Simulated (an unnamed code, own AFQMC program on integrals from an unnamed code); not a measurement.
# BGeH (triplet): quantum Monte Carlo beside coupled cluster at angle Ge1–B2–H3 = 159.5°, cc-pVDZ, part 2 of 2

unnamed code, Gaussian basis, and an in-house AFQMC program on its integrals; all values are calculated; cc-pVDZ, frozen cores. Earlier steps stand in the parts before.

**10. Phaseless AFQMC, CISD trial on UHF**

It reads the integrals that the CCSD(T) run on this determinant wrote.

Run with:

```sh
> afqmc ham --method phaseless --trial cisd --walkers 60 --populations 1 --least-time 40 --time-step 0.005 --steps-per-block 50 --equilibration-blocks 28 --max-blocks 300 --target-error 0.00034 --factor-cut 1e-05 --start spin_pure --seed 2232 --release-times 0.24,0.51,0.99,1.62,2.4 --release-step 0.03 --release-every 4 --taylor-order 6
```

Standard output:

```text
orbitals 31  electrons 5 3  factors 239 of 506
reference energy -2100.51582091 Eh
CCSD correlation -0.15377502 Eh in 16 cycles, weight of the determinant in the CISD state 0.8842
energy of the start -2100.668677 Eh
 block  time / (1/Eh)  mean weight  energy / Eh
     1     0.250  1.0016  -2100.667683
     2     0.500  0.9996  -2100.668551
     3     0.750  1.0010  -2100.670550
     4     1.000  1.0015  -2100.671762
     5     1.250  1.0011  -2100.673743
     6     1.500  1.0004  -2100.672933
     7     1.750  1.0015  -2100.672649
     8     2.000  1.0009  -2100.675381
     9     2.250  0.9986  -2100.676077
    10     2.500  0.9994  -2100.674093
    17     4.250  1.0000  -2100.681785
    25     6.250  1.0021  -2100.683308
    33     8.250  1.0001  -2100.675416
    41    10.250  0.9994  -2100.684367
    49    12.250  1.0002  -2100.679976
    57    14.250  1.0003  -2100.674627
    65    16.250  1.0002  -2100.678611
    73    18.250  1.0009  -2100.678299
    81    20.250  1.0004  -2100.673375
    89    22.250  1.0010  -2100.672010
    97    24.250  0.9996  -2100.674872
   105    26.250  1.0005  -2100.679986
   113    28.250  0.9998  -2100.679306
   121    30.250  1.0000  -2100.674874
   129    32.250  0.9996  -2100.674878
   137    34.250  0.9992  -2100.673217
   145    36.250  1.0005  -2100.673130
   153    38.250  0.9996  -2100.677884
   161    40.250  0.9992  -2100.674452
   169    42.250  0.9990  -2100.678004
   177    44.250  0.9992  -2100.675264
   185    46.250  0.9993  -2100.687633
   193    48.250  1.0004  -2100.675490
   201    50.250  0.9999  -2100.674686
   209    52.250  0.9991  -2100.676900
   217    54.250  1.0008  -2100.675544
   225    56.250  1.0009  -2100.673690
   233    58.250  0.9953  -2100.697184
   241    60.250  1.0004  -2100.673602
   249    62.250  0.9998  -2100.673622
   257    64.250  1.0006  -2100.674544
   265    66.250  1.0014  -2100.676427
   273    68.250  1.0000  -2100.677124
   281    70.250  1.0002  -2100.676015
   289    72.250  0.9998  -2100.685986
   297    74.250  1.0008  -2100.673914
   305    76.250  0.9981  -2100.672979
   313    78.250  0.9976  -2100.675552
   321    80.250  1.0001  -2100.674085
blocks merged  error / Eh  count
     1  0.000203  300
     2  0.000257  150
     4  0.000309  75
     8  0.000377  37
    16  0.000351  18
    32  0.000421  9
released: time / (1/Eh)  energy / Eh  error  mean overlap
  0.24  -2100.676136  0.000310  1.0065
  0.51  -2100.676211  0.000256  1.0117
  0.99  -2100.676533  0.000273  1.0112
  1.62  -2100.676971  0.000327  0.9996
  2.40  -2100.677092  0.000354  0.9973
energy -2100.676617 +/- 0.000377 Eh
```

Energy -57162.3228 ± 0.0103 eV. Caveats: constraint bias not in the error.

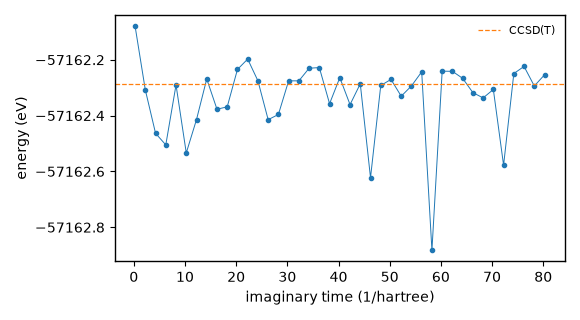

Block energies along the walk.

**11. Phaseless AFQMC, CISD trial on UHF (settings varied)**

It reads the integrals that the CCSD(T) run on this determinant wrote.

Run with:

```sh
> afqmc ham --method phaseless --trial cisd --walkers 40 --populations 1 --least-time 40 --time-step 0.02 --steps-per-block 25 --equilibration-blocks 20 --max-blocks 120 --target-error 0.00068 --factor-cut 0.0001 --start spin_pure --seed 5965 --taylor-order 4
```

Standard output:

```text
orbitals 31  electrons 5 3  factors 194 of 506
reference energy -2100.51582091 Eh
CCSD correlation -0.15377347 Eh in 16 cycles, weight of the determinant in the CISD state 0.8842
energy of the start -2100.668676 Eh
 block  time / (1/Eh)  mean weight  energy / Eh
     1     0.500  0.9962  -2100.668358
     2     1.000  1.0005  -2100.669573
     3     1.500  1.0102  -2100.673217
     4     2.000  0.9940  -2100.670642
     5     2.500  0.9997  -2100.669859
     6     3.000  0.9959  -2100.672537
     7     3.500  0.9947  -2100.676390
     8     4.000  1.0006  -2100.676834
     9     4.500  0.9988  -2100.676535
    10     5.000  0.9969  -2100.674435
    11     5.500  1.0061  -2100.680692
    13     6.500  1.0063  -2100.673685
    15     7.500  1.0055  -2100.680638
    17     8.500  1.0026  -2100.681398
    19     9.500  1.0020  -2100.675166
    21    10.500  1.0074  -2100.671627
    23    11.500  1.0040  -2100.677900
    25    12.500  1.0106  -2100.688885
    27    13.500  1.0008  -2100.673542
    29    14.500  0.9996  -2100.680825
    31    15.500  0.9993  -2100.678875
    33    16.500  0.9948  -2100.681221
    35    17.500  1.0014  -2100.673156
    37    18.500  1.0009  -2100.677151
    39    19.500  1.0024  -2100.671966
    41    20.500  1.0001  -2100.674671
    43    21.500  0.9945  -2100.676557
    45    22.500  0.9975  -2100.675267
    47    23.500  0.9902  -2100.672103
    49    24.500  1.0093  -2100.670510
    51    25.500  0.9955  -2100.678547
    53    26.500  1.0018  -2100.674624
    55    27.500  0.9979  -2100.672384
    57    28.500  0.9776  -2100.676340
    59    29.500  1.0023  -2100.679553
    61    30.500  0.9975  -2100.675983
    63    31.500  1.0037  -2100.675520
    65    32.500  0.9985  -2100.673416
    67    33.500  0.9978  -2100.670638
    69    34.500  0.9981  -2100.671042
    71    35.500  0.9955  -2100.677760
    73    36.500  1.0079  -2100.673080
    75    37.500  1.0054  -2100.683052
    77    38.500  0.9975  -2100.675811
    79    39.500  1.0030  -2100.677887
    81    40.500  0.9995  -2100.676163
    83    41.500  1.0024  -2100.676027
    85    42.500  1.0039  -2100.684466
    87    43.500  1.0033  -2100.678062
    89    44.500  0.9982  -2100.672788
    91    45.500  1.0033  -2100.673303
    93    46.500  1.0024  -2100.671103
    95    47.500  1.0041  -2100.671292
    97    48.500  1.0048  -2100.679681
    99    49.500  0.9987  -2100.675951
blocks merged  error / Eh  count
     1  0.000426  80
     2  0.000479  40
     4  0.000542  20
     8  0.000430  10
energy -2100.675744 +/- 0.000542 Eh
```

Energy -57162.2991 ± 0.0147 eV. Caveats: constraint bias not in the error.

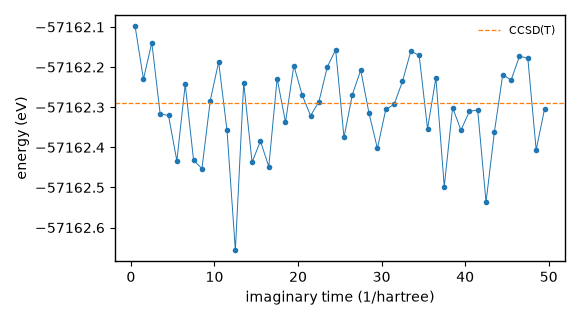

Block energies along the walk.

**12. Phaseless AFQMC, CISD trial on UHF (settings varied)**

It reads the integrals that the CCSD(T) run on this determinant wrote.

Run with:

```sh
> afqmc ham --method phaseless --trial cisd --walkers 10 --populations 1 --least-time 40 --time-step 0.005 --steps-per-block 10 --equilibration-blocks 120 --max-blocks 400 --target-error 0.00068 --factor-cut 1e-06 --start determinant --seed 289 --release-times 0.2,0.4 --release-step 0.02 --release-every 20 --taylor-order 8
```

Standard output:

```text
orbitals 31  electrons 5 3  factors 274 of 506
reference energy -2100.51582091 Eh
CCSD correlation -0.15377503 Eh in 16 cycles, weight of the determinant in the CISD state 0.8842
energy of the start -2100.669596 Eh
 block  time / (1/Eh)  mean weight  energy / Eh
     1     0.050  1.0026  -2100.669021
     2     0.100  0.9988  -2100.668465
     3     0.150  0.9956  -2100.668525
     4     0.200  0.9996  -2100.668987
     5     0.250  0.9993  -2100.670565
     6     0.300  1.0040  -2100.670051
     7     0.350  0.9984  -2100.668861
     8     0.400  0.9996  -2100.669254
     9     0.450  1.0000  -2100.668424
    10     0.500  1.0041  -2100.669016
    14     0.700  1.0001  -2100.668721
    27     1.350  1.0030  -2100.707666
    40     2.000  1.0008  -2100.673166
    53     2.650  1.0011  -2100.674122
    66     3.300  0.9964  -2100.670434
    79     3.950  1.0017  -2100.674552
    92     4.600  1.0028  -2100.673290
   105     5.250  1.0009  -2100.732882
   118     5.900  1.0026  -2100.680552
   131     6.550  1.0017  -2100.674928
   144     7.200  1.0007  -2100.670885
   157     7.850  1.0002  -2100.675831
   170     8.500  1.0028  -2100.672470
   183     9.150  1.0015  -2100.672967
   196     9.800  1.0050  -2100.676949
   209    10.450  1.0007  -2100.684603
   222    11.100  1.0022  -2100.679505
   235    11.750  1.0001  -2100.672561
   248    12.400  0.9983  -2100.685471
   261    13.050  1.0009  -2100.682923
   274    13.700  1.0007  -2100.670850
   287    14.350  1.0009  -2100.676068
   300    15.000  0.9929  -2100.681977
   313    15.650  1.0025  -2100.677293
   326    16.300  0.9987  -2100.672430
   339    16.950  1.0008  -2100.671588
   352    17.600  1.0019  -2100.682611
   365    18.250  0.9978  -2100.670947
   378    18.900  1.0044  -2100.668857
   391    19.550  0.9988  -2100.688700
   404    20.200  1.0009  -2100.677000
   417    20.850  1.0004  -2100.674622
   430    21.500  0.9997  -2100.684789
   443    22.150  1.0001  -2100.674167
   456    22.800  0.9998  -2100.675100
   469    23.450  1.0037  -2100.680737
   482    24.100  0.9991  -2100.673512
   495    24.750  1.0029  -2100.677208
   508    25.400  1.0029  -2100.678404
blocks merged  error / Eh  count
     1  0.000281  400
     2  0.000381  200
     4  0.000520  100
     8  0.000668  50
    16  0.000774  25
    32  0.000887  12
released: time / (1/Eh)  energy / Eh  error  mean overlap
  0.20  -2100.677328  0.000928  1.0045
  0.40  -2100.677786  0.001136  0.9700
energy -2100.677152 +/- 0.000774 Eh
```

Energy -57162.3374 ± 0.0211 eV. The run doesn't count as converged. Caveats: constraint bias not in the error; error not settled.

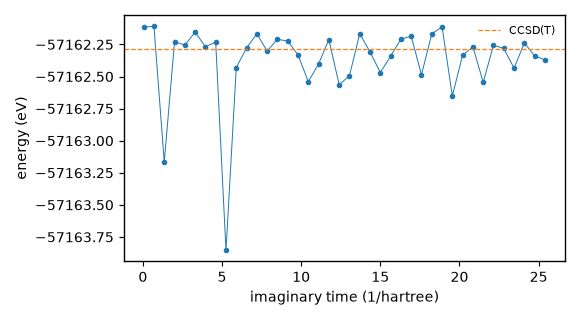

Block energies along the walk.

**13. AFQMC on the ladder**

On the UHF determinant, counted from CCSDT(Q) (a yardstick, not exact):

| level | energy (eV) | from CCSDT(Q) (kcal/mol) | statistical error (kcal/mol) |
| --- | --- | --- | --- |
| HF | -57157.9473 | +101.23 |  |
| MP2 | -57161.3036 | +23.83 |  |
| CCSD | -57162.1317 | +4.74 |  |
| CCSD(T) | -57162.2884 | +1.12 |  |
| CCSDT(Q) | -57162.3371 | 0.00 |  |
| Phaseless AFQMC, CISD trial, step 0.005, 60 walkers | -57162.3228 | +0.33 | 0.24 |
| Phaseless AFQMC, CISD trial, step 0.02, 40 walkers | -57162.2991 | +0.88 | 0.34 |

The functionals' totals stand on their own zeros and serve differences with other points: PBE -57197.085 eV; r2SCAN -57206.009 eV; PBE0 -57198.675 eV; B3LYP -57208.215 eV; wB97M-V -57203.266 eV; B2PLYP -57194.567 eV.

**14. Results**

This closing draws on all 2 parts.

| quantity | value |
| --- | --- |
| CCSD(T) on UHF from CCSDT(Q) | +1.12 kcal/mol |
| Phaseless AFQMC, CISD trial on UHF from CCSDT(Q) | +0.33 ± 0.24 kcal/mol |

**Reading.** On UHF the phaseless walk with the CISD trial lies +0.33 kcal/mol from CCSDT(Q), within three error bars. Error bars are statistical and leave out the constraint, the time step and what remains of the start.
